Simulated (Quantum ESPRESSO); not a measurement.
# Band gap under strain: 1T-SnF₂ monolayer

Runs of 1T-SnF₂ monolayer, by LDA in Quantum ESPRESSO; each point is a run of its own. Spin–orbit coupling is left out.

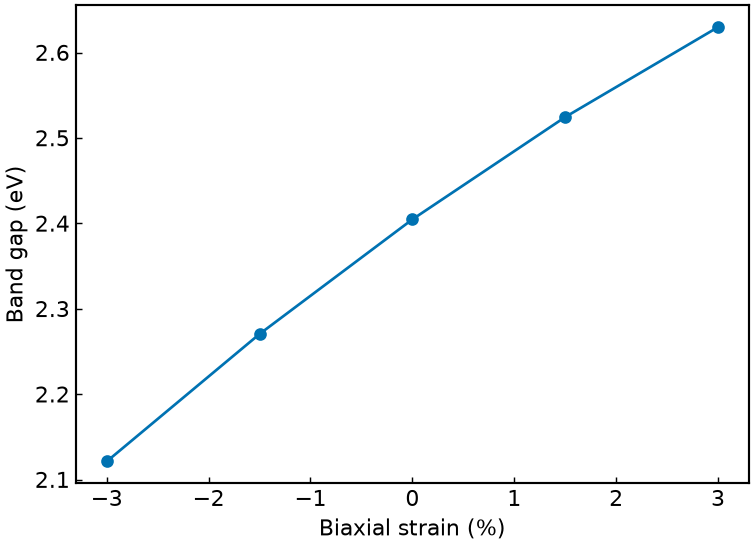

The gap is 2.40 eV in the starting cell, from which the strain counts, 2.12 eV at −3 % and 2.63 eV at +3 %. Among these cells the one at −3 % has the lowest energy, so the starting cell isn't quite the equilibrium of this functional. The gaps are taken between the mesh's k-points, so a finer mesh can make them a little smaller.

Values given without a source come from calculations.

Measured cost: 5.3 min on 2 MPI ranks of Arm Neoverse V2, shared host (Quantum ESPRESSO, whole script of 5 runs, LDA, SnF2, k-mesh 18×18×1, cutoff 40 Ry).

[This study's Quantum ESPRESSO runs used version 7.5.]
